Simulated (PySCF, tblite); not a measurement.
**C4H11GaP2: geometry, infrared bands and NMR shifts**

Aim: predict the infrared bands and NMR shifts of C4H11GaP2 (`C=C[C@@H]1C[P@+]1(P)[GaH3-]`).

Programs: tblite 0.8.0 and PySCF 2.14.0, with density-fitted response routines of our own. Each step states its level of theory. These are calculated values for one molecule in the gas phase, unless marked as measured. Atoms count from 0, in the outputs and in this text.

## Step 1: The molecule as given

18 atoms, charge 0, multiplicity 1; geometry from: force field or distance geometry start.

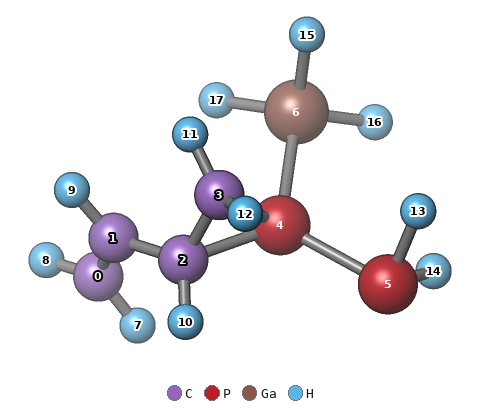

The starting geometry (carbon purple, phosphorus red, gallium brown, hydrogen blue), atoms numbered.

## Step 2: Relaxing the molecule with GFN2-xTB

The job: settings as JSON, then the geometry in Å.

```
{"job": {"kind": "relax", "xc": "GFN2-xTB", "basis": "xTB"}, "charge": 0, "multiplicity": 1}
C     -1.547700    -0.943900     2.089900
C     -1.029400    -1.468100     0.978400
C     -1.145900    -0.787900    -0.336500
C     -0.062400    -1.000900    -1.278200
P     -0.028000     0.667100    -0.485000
P     -0.522200     2.114200    -2.017900
Ga     2.000300     0.855300     0.558900
H     -2.071100     0.015800     2.059300
H     -1.464200    -1.462300     3.041400
H     -0.529400    -2.436500     1.055400
H     -2.167100    -0.626800    -0.777300
H      0.754700    -1.675200    -0.918700
H     -0.361700    -0.986000    -2.329500
H      0.680300     1.835400    -2.798000
H      0.081700     3.229900    -1.289700
H      3.129300     0.145900    -0.324700
H      2.359400     2.412500     0.764400
H      1.914800     0.117900     1.996100
```

Command:

```console
$ OMP_NUM_THREADS=1 python probes_run.py task.json out
```

The driver reads the jobs from task.json and runs them one after another.

Standard output:

```text
step      E/eV     max force
  0    -552.86054    2.504
  1    -553.06048    1.918
  2    -553.22663    1.024
  3    -553.29891    0.996
  4    -553.33928    0.672
  5    -553.36522    0.361
  6    -553.37891    0.272
  7    -553.39011    0.304
  8    -553.40096    0.226
  9    -553.40748    0.185
 10    -553.41137    0.175
 11    -553.41530    0.185
 12    -553.42084    0.214
 13    -553.42732    0.216
 14    -553.43387    0.254
 15    -553.43949    0.213
 16    -553.44399    0.140
 17    -553.44777    0.155
 18    -553.45128    0.157
 19    -553.45463    0.144
 20    -553.45783    0.126
 21    -553.46082    0.140
 22    -553.46412    0.179
 23    -553.46867    0.173
 24    -553.47456    0.195
 25    -553.48058    0.206
 26    -553.48530    0.160
 27    -553.48863    0.122
 28    -553.49159    0.137
 29    -553.49441    0.129
 30    -553.49650    0.092
 31    -553.49799    0.081
 32    -553.49936    0.100
 33    -553.50088    0.120
 34    -553.50255    0.106
 35    -553.50413    0.082
 36    -553.50558    0.078
 37    -553.50706    0.100
 38    -553.50878    0.098
 39    -553.51061    0.129
 40    -553.51228    0.113
 41    -553.51376    0.077
 42    -553.51540    0.105
 43    -553.51790    0.129
 44    -553.52216    0.242
 45    -553.52854    0.297
 46    -553.53483    0.242
 47    -553.53994    0.180
 48    -553.54293    0.145
 49    -553.54580    0.143
 50    -553.54897    0.136
 51    -553.55254    0.137
 52    -553.55518    0.124
 53    -553.55755    0.131
 54    -553.55992    0.143
 55    -553.56347    0.194
 56    -553.56730    0.182
 57    -553.57046    0.145
 58    -553.57286    0.120
 59    -553.57492    0.157
 60    -553.57663    0.164
 61    -553.57842    0.098
 62    -553.57980    0.082
 63    -553.58125    0.111
 64    -553.58306    0.153
 65    -553.58512    0.154
 66    -553.58702    0.103
 67    -553.58851    0.075
 68    -553.58976    0.101
 69    -553.59117    0.117
 70    -553.59259    0.090
 71    -553.59365    0.062
 72    -553.59426    0.055
 73    -553.59470    0.064
 74    -553.59520    0.068
 75    -553.59593    0.064
 76    -553.59668    0.062
 77    -553.59732    0.054
 78    -553.59789    0.058
 79    -553.59859    0.068
 80    -553.59969    0.075
 81    -553.60111    0.086
 82    -553.60252    0.081
 83    -553.60364    0.078
 84    -553.60454    0.071
 85    -553.60536    0.076
 86    -553.60668    0.088
 87    -553.60796    0.096
 88    -553.60955    0.104
 89    -553.61148    0.111
 90    -553.61353    0.097
 91    -553.61542    0.101
 92    -553.61722    0.096
 93    -553.61889    0.110
 94    -553.62017    0.134
 95    -553.62189    0.106
 96    -553.62378    0.105
 97    -553.62595    0.110
 98    -553.62792    0.126
 99    -553.63063    0.162
100    -553.63327    0.113
101    -553.63580    0.096
102    -553.63769    0.105
103    -553.63851    0.107
104    -553.63862    0.249
105    -553.64033    0.111
106    -553.64103    0.060
107    -553.64205    0.046
108    -553.64269    0.061
109    -553.64309    0.055
110    -553.64340    0.042
111    -553.64364    0.035
112    -553.64383    0.042
113    -553.64404    0.047
114    -553.64441    0.051
115    -553.64496    0.059
116    -553.64560    0.058
117    -553.64612    0.048
118    -553.64651    0.040
119    -553.64688    0.046
120    -553.64731    0.051
121    -553.64781    0.064
122    -553.64839    0.086
123    -553.64908    0.089
124    -553.64989    0.084
125    -553.65068    0.071
126    -553.65130    0.044
127    -553.65176    0.051
128    -553.65224    0.055
129    -553.65288    0.069
130    -553.65360    0.075
131    -553.65417    0.053
132    -553.65457    0.045
133    -553.65489    0.046
134    -553.65525    0.041
135    -553.65582    0.047
136    -553.65642    0.055
137    -553.65725    0.064
138    -553.65821    0.059
139    -553.65918    0.066
140    -553.65983    0.092
141    -553.66050    0.067
142    -553.66098    0.056
143    -553.66171    0.050
144    -553.66222    0.062
145    -553.66310    0.075
146    -553.66391    0.078
147    -553.66484    0.065
148    -553.66581    0.082
149    -553.66705    0.091
150    -553.66851    0.090
151    -553.66997    0.094
152    -553.67128    0.097
153    -553.67238    0.108
154    -553.67333    0.101
155    -553.67424    0.067
156    -553.67525    0.074
157    -553.67620    0.075
158    -553.67758    0.111
159    -553.67926    0.128
160    -553.68115    0.151
161    -553.68251    0.109
162    -553.68341    0.061
163    -553.68394    0.056
164    -553.68450    0.054
165    -553.68495    0.044
166    -553.68536    0.077
167    -553.68576    0.040
168    -553.68612    0.043
169    -553.68639    0.033
170    -553.68658    0.022
171    -553.68670    0.022
172    -553.68678    0.019
173    -553.68684    0.021
174    -553.68688    0.016
175    -553.68692    0.019
176    -553.68696    0.016
177    -553.68699    0.014
178    -553.68702    0.011
179    -553.68704    0.011
180    -553.68706    0.009
```

Along the way: (not every step is listed)

```
step  energy from step 0 (eV)  largest force (eV/Å)
   0                   0.0000                2.5036
   1                  -0.1999                1.9177
   2                  -0.3661                1.0243
   3                  -0.4384                0.9961
   4                  -0.4787                0.6716
   5                  -0.5047                0.3612
   6                  -0.5184                0.2724
   7                  -0.5296                0.3041
   8                  -0.5404                0.2261
  24                  -0.6140                0.1952
  40                  -0.6517                0.1129
  56                  -0.7068                0.1818
  72                  -0.7337                0.0551
  88                  -0.7490                0.1043
 104                  -0.7781                0.2494
 120                  -0.7868                0.0510
 136                  -0.7959                0.0553
 152                  -0.8107                0.0974
 168                  -0.8256                0.0435
 175                  -0.8264                0.0193
 176                  -0.8264                0.0156
 177                  -0.8265                0.0140
 178                  -0.8265                0.0114
 179                  -0.8265                0.0112
 180                  -0.8265                0.0087
```

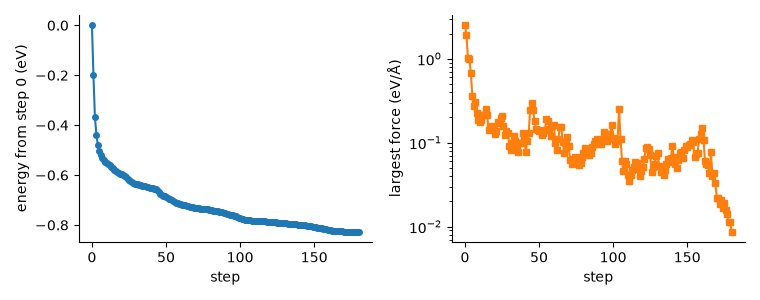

Energy and force, step by step.

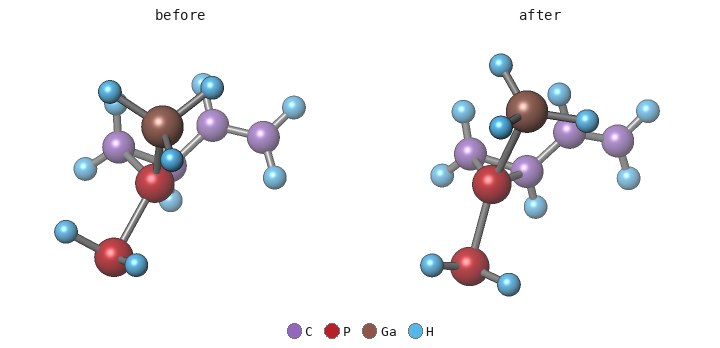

The geometry before (left) and after (right).

Close pairs (by a distance rule), those that changed most:

```
   bond  before (Å)  after (Å)  change (Å)
 P4–Ga6       2.289      2.555      +0.266
Ga6–H17       1.618      1.548      -0.070
 P5–H14       1.463      1.396      -0.067
 P5–H13       1.460      1.396      -0.065
Ga6–H16       1.611      1.550      -0.062
  C2–C3       1.451      1.498      +0.047
Ga6–H15       1.600      1.556      -0.044
 C2–H10       1.124      1.088      -0.035
```

The end geometry stands in the next job.

## Step 3: Vibrational analysis with GFN2-xTB

The job: settings as JSON, then the geometry in Å.

```
{"job": {"kind": "ir", "xc": "GFN2-xTB", "basis": "xTB"}, "charge": 0, "multiplicity": 1}
C     -1.606419    -1.074753     1.983281
C     -0.673824    -1.063302     1.043328
C     -0.872301    -0.497694    -0.294605
C     -0.029891    -0.967470    -1.441119
P      0.414205     0.722040    -0.887574
P     -0.803057     1.970707    -2.175874
Ga     2.242187     0.528508     0.886665
H     -2.586863    -0.658782     1.813682
H     -1.425964    -1.504333     2.952453
H      0.310400    -1.488178     1.231455
H     -1.896572    -0.212100    -0.527238
H      0.711884    -1.728262    -1.220769
H     -0.500713    -1.065898    -2.411927
H      0.299007     2.524601    -2.828716
H     -0.845685     3.013562    -1.249058
H      2.641354    -0.931143     0.525451
H      3.205642     1.650806     0.424611
H      1.407850     0.788009     2.164298
```

Standard output:

```text
mode    cm-1     km/mol
  1      44.3      0.53
  2      64.8      0.76
  3      75.9      4.66
  4     100.3      4.67
  5     114.2      3.88
  6     132.2      8.23
  7     193.1      2.40
  8     214.1      1.15
  9     252.7      3.63
 10     317.6      2.60
 11     387.0     28.88
 12     405.8     35.83
 13     435.3      1.05
 14     503.2     17.26
 15     585.6     16.88
 16     609.2    643.30
 17     681.3      2.41
 18     701.7      4.95
 19     711.9    373.77
 20     730.3    131.87
 21     738.0    200.86
 22     751.0      5.33
 23     841.2      9.57
 24     876.4      3.20
 25     888.4      8.90
 26     933.7      9.52
 27     983.0     14.27
 28     999.7      3.76
 29    1005.5     11.82
 30    1109.0      6.57
 31    1131.9      3.73
 32    1174.9     11.12
 33    1230.9      0.74
 34    1299.6      3.15
 35    1383.1      4.64
 36    1408.9      1.83
 37    1612.8     34.14
 38    1682.6      7.65
 39    1728.3    457.18
 40    1748.1    472.78
 41    2247.8     39.74
 42    2300.3     75.61
 43    2971.3      5.64
 44    2979.3     25.96
 45    3011.7      3.38
 46    3041.1      5.25
 47    3095.9     17.33
 48    3140.8     16.72
```

Which atoms move in the most intense modes:

```
cm⁻¹  km/mol                         atoms
 609   643.3  H15 39 %, H17 28 %, H16 26 %
 712   373.8            H15 48 %, H17 46 %
 730   131.9   H16 26 %, H14 12 %, C3 11 %
 738   200.9  H16 29 %, H17 11 %, H15 11 %
1728   457.2  H15 42 %, H16 30 %, H17 26 %
1748   472.8            H17 49 %, H16 49 %
2248    39.7            H14 50 %, H13 47 %
2300    75.6            H13 50 %, H14 47 %
```

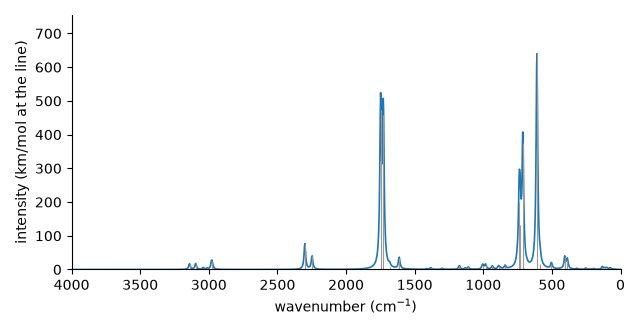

The infrared spectrum from these modes, unscaled. Lines are broadened to a width of 14 cm⁻¹ (Lorentzian).

## Step 4: NMR shieldings: PBE0/pcSseg-1

Settings changed since step 3:

```diff
@@ -1,2 +1,2 @@
-{"job": {"kind": "ir", "xc": "GFN2-xTB", "basis": "xTB"}, "charge": 0, "multiplicity": 1}
+{"job": {"kind": "nmr", "xc": "PBE0", "basis": "pcSseg-1"}, "charge": 0, "multiplicity": 1}
 C     -1.606419    -1.074753     1.983281
```

Method: GIAO PBE0/pcSseg-1 NMR shielding, non-relativistic, gas phase.

Standard output:

```text
coarse grid: 68152 points
cycle   1  E = -2765.4860066516  dE =  1.897e-01  |g| = 9.667e-01  |ddm| = 3.962e+00
cycle   2  E = -2765.4442268222  dE =  4.178e-02  |g| = 1.087e+00  |ddm| = 1.146e+00
cycle   3  E = -2765.5680820254  dE = -1.239e-01  |g| = 1.016e-01  |ddm| = 7.767e-01
cycle   4  E = -2765.5697987469  dE = -1.717e-03  |g| = 5.169e-02  |ddm| = 1.877e-01
cycle   5  E = -2765.5705538243  dE = -7.551e-04  |g| = 7.213e-03  |ddm| = 6.660e-02
cycle   6  E = -2765.5705625356  dE = -8.711e-06  |g| = 3.125e-03  |ddm| = 1.082e-02
final grid: 141072 points
cycle   7  E = -2765.5705091204  dE =  4.498e-06  |g| = 5.203e-03  |ddm| = 1.032e-02
cycle   8  E = -2765.5704935694  dE =  1.555e-05  |g| = 9.255e-03  |ddm| = 1.589e-02
cycle   9  E = -2765.5705163359  dE = -2.277e-05  |g| = 6.308e-04  |ddm| = 9.847e-03
cycle  10  E = -2765.5705164412  dE = -1.053e-07  |g| = 5.261e-05  |ddm| = 6.842e-04
cycle  11  E = -2765.5705164415  dE = -3.374e-10  |g| = 1.025e-05  |ddm| = 4.051e-05
converged SCF energy = -2765.5705164415

GIAO shielding tensors (ppm)
atom      isotropic    diamagn.    paramagn.     s11        s22        s33       span
  0 C       61.650     253.463    -191.813    -54.360     78.630    160.680    215.040
  1 C       40.027     254.302    -214.274    -78.980     51.044    148.018    226.999
  2 C      152.044     258.153    -106.109    108.545    152.670    194.917     86.373
  3 C      161.302     258.442     -97.141    127.879    167.014    189.012     61.133
  4 P      579.207     970.859    -391.651    411.887    420.512    905.222    493.334
  5 P      522.635     967.292    -444.657    473.087    478.996    615.822    142.735
  6 Ga    1489.594    2637.776   -1148.182   1429.574   1474.364   1564.844    135.270
  7 H       25.967      31.530      -5.563     21.664     25.037     31.198      9.534
  8 H       25.994      29.140      -3.146     22.304     24.964     30.713      8.409
  9 H       25.579      31.743      -6.164     21.890     24.169     30.677      8.787
 10 H       29.417      34.719      -5.302     22.913     28.613     36.724     13.811
 11 H       30.124      32.660      -2.536     23.916     27.431     39.025     15.110
 12 H       29.962      32.124      -2.162     24.042     26.687     39.157     15.114
 13 H       28.735      29.525      -0.791     22.447     26.509     37.249     14.802
 14 H       28.744      30.211      -1.466     22.860     26.819     36.553     13.694
 15 H       27.675      29.501      -1.826     20.362     25.797     36.867     16.505
 16 H       27.395      28.992      -1.597     20.453     23.789     37.942     17.489
 17 H       27.279      29.341      -2.061     20.295     25.126     36.417     16.122
```

Wall time 53 s (1 thread of Arm Neoverse V2, shared host); peak memory 0.97 GiB.

The references, computed at this level on geometries of the same kind, shield at (ppm): 1H TMS 31.72, 13C TMS 186.9, 31P H3PO4 318.4. Their shielding less the atom's gives the shift. The references are single molecules in the gas phase, so shifts against H2O, NH3, PH3, H3PO4 or CFCl3 are not on the usual liquid scales and can be off by tens of ppm. Atoms listed in one row are averaged.

```
        atoms                                            environment  σ (ppm)  δ (ppm)
           C1                                              alkene CH     40.0    146.9
           C0                                   terminal =CH2 carbon     61.6    125.3
           C2                             three-membered-ring carbon    152.0     34.9
           C3                             three-membered-ring carbon    161.3     25.6
           H9                               hydrogen on an alkene CH    25.58     6.14
           H7                     hydrogen on a terminal =CH2 carbon    25.97     5.75
           H8                     hydrogen on a terminal =CH2 carbon    25.99     5.72
H15, H16, H17                           hydrogen on a Ga bonded to P    27.45     4.27
     H13, H14                   hydrogen on a phosphorus bonded to P    28.74     2.98
          H10               hydrogen on a three-membered-ring carbon    29.42     2.30
          H12               hydrogen on a three-membered-ring carbon    29.96     1.76
          H11               hydrogen on a three-membered-ring carbon    30.12     1.59
           P5                            phosphorus bonded to P, 2 H    522.6   -204.3
           P4  phosphorus bonded to 2 C, Ga, P, in a 3-membered ring    579.2   -260.8
          Ga6                                    Ga bonded to P, 3 H     1490        –
```

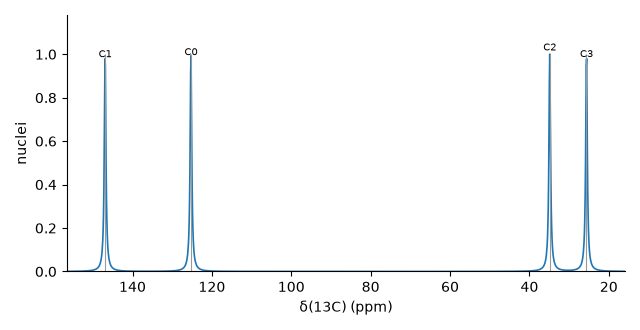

13C lines at the computed shifts, without couplings. Lines are broadened to a width of 0.49 ppm (Lorentzian).

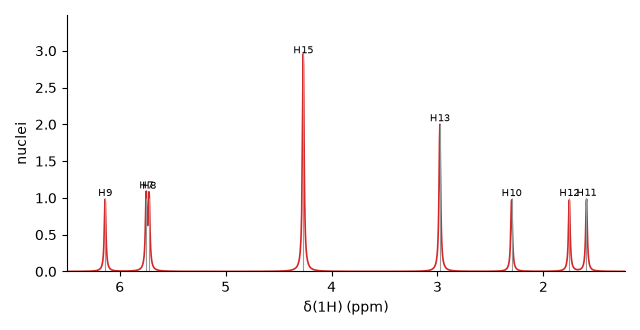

1H lines at the computed shifts, without couplings. Lines are broadened to a width of 0.02 ppm (Lorentzian).

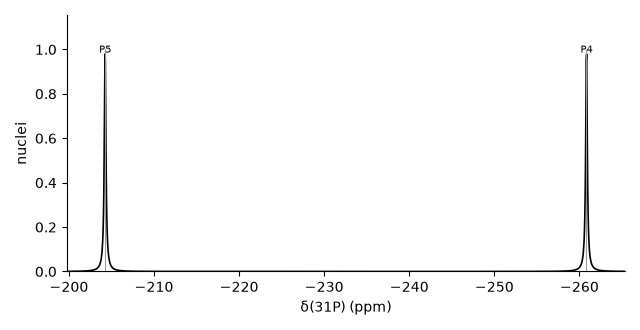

31P lines at the computed shifts, without couplings. Lines are broadened to a width of 0.23 ppm (Lorentzian).

The run also stored atomic charges by several schemes (e):

```
atoms  Mulliken    IAO  Hirshfeld  ESP fit
   C0     -0.12  -0.31      -0.09    -0.51
   C1     -0.13  -0.12      -0.04    -0.06
   C2     -0.37  -0.24      -0.06    -0.01
   C3     -0.24  -0.41      -0.10    -0.40
   P4     -0.07   0.40       0.17     0.06
   P5     -0.01   0.05       0.09    -0.19
  Ga6      0.23   0.08       0.19     0.50
```

IAO charges:

C0 -0.31; C1 -0.12; C2 -0.24; C3 -0.41; P4 0.40; P5 0.05; Ga6 0.08; H7 0.14; H8 0.16; H9 0.16; H10 0.16; H11 0.18; H12 0.17; H13 0.01; H14 0.01; H15 -0.15; H16 -0.15; H17 -0.14

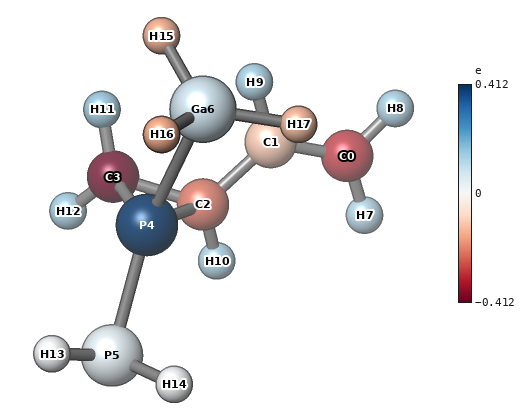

IAO charges, as colours on the atoms.

Mayer bond orders: C0–C1 1.96, C1–C2 1.03, C2–C3 0.92, C3–P4 0.91, P4–P5 1.04, P4–Ga6 0.24, P4–C2 0.87.

Ring of atoms C2, C3, P4: NICS(0) -40.1, NICS(1) -9.4, NICS(1)zz -24.7 ppm (means of both faces).

In rings of three or four atoms NICS is ruled by the nearby σ bonds, so it says little on aromaticity.

The fields below are evaluated on a grid from the run's orbitals.

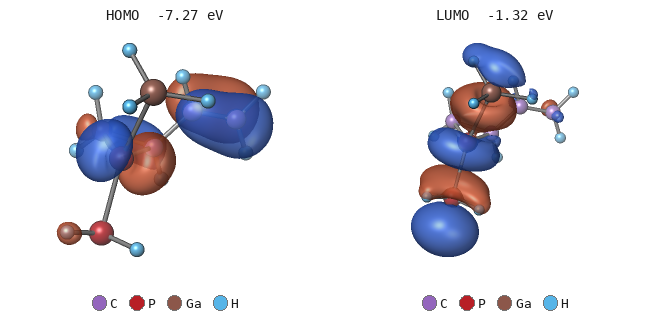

PBE0/pcSseg-1 orbitals near the gap, drawn at the value that encloses 70 % of each; the two colours are the two signs.

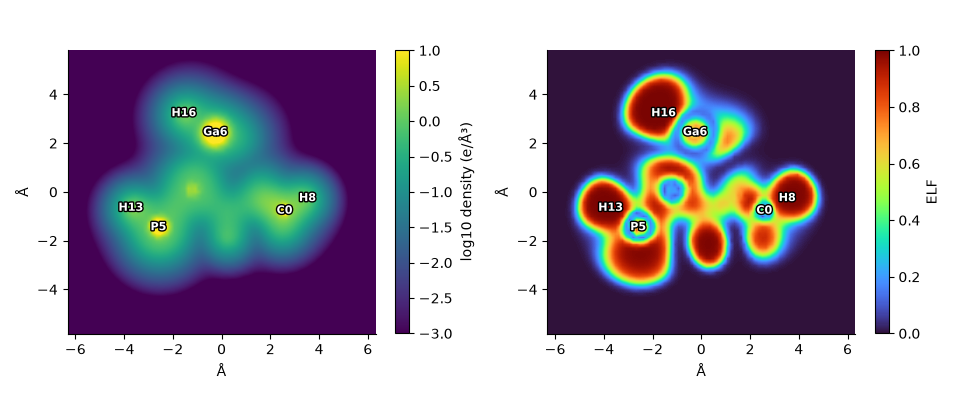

Density (left) and ELF (right) in a plane through or near 6 of the atoms.

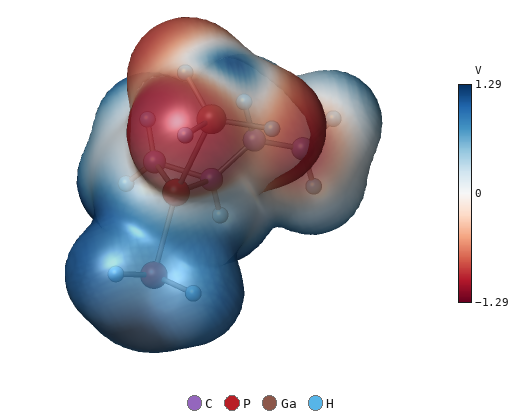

Electrostatic potential on the surface of density 0.002 e/bohr³; red is low, blue high. It runs from -1.03 to 1.29 V.

## Step 5: What came out

```
                                                              quantity                                               value
                             strongest single infrared mode (GFN2-xTB)                                609 cm⁻¹, 643 km/mol
                                          zero-point energy (GFN2-xTB)                                       76.6 kcal/mol
                                13C shifts against TMS (PBE0/pcSseg-1)                        146.9, 125.3, 34.9, 25.6 ppm
1H shifts against TMS (PBE0/pcSseg-1, means over atoms taken as alike)  6.14, 5.75, 5.72, 4.27, 2.98, 2.30, 1.76, 1.59 ppm
                              31P shifts against H3PO4 (PBE0/pcSseg-1)                                  -204.3, -260.8 ppm
                                      shieldings of Ga (PBE0/pcSseg-1)                                      Ga6 1489.6 ppm
                                 surface potential, least and greatest                                  -1.03 V and 1.29 V
```

What this shows: The optimisation took 180 steps and gained 0.827 eV; among the close pairs (by a distance rule), P4–Ga6 changed most, from 2.289 to 2.555 Å. No mode is imaginary among the 48: a minimum at this level. The strongest single mode, at 609 cm⁻¹, has its largest shares on H15, H17 and H16 (the list is cut at 3 atoms). GFN2-xTB is a fitted tight-binding method: band positions and strengths are rough. Its intensities can rank the bands wrongly. C1 (alkene CH) lies farthest downfield among carbon, at 146.9 ppm; the olefinic region. H9 (hydrogen on an alkene CH) lies farthest downfield among hydrogen, at 6.14 ppm; olefinic region. At PBE0/pcSseg-1: The largest span, 493 ppm, is at P4, where the paramagnetic term is -392 ppm. At PBE0/pcSseg-1, counted by nearest atom on the grid, the HOMO lies on C0 29 %; C1 20 %, the LUMO on P5 31 %; P4 24 %. Spin-orbit coupling is left out, which matters for shieldings and couplings at and beside the heavy atoms.
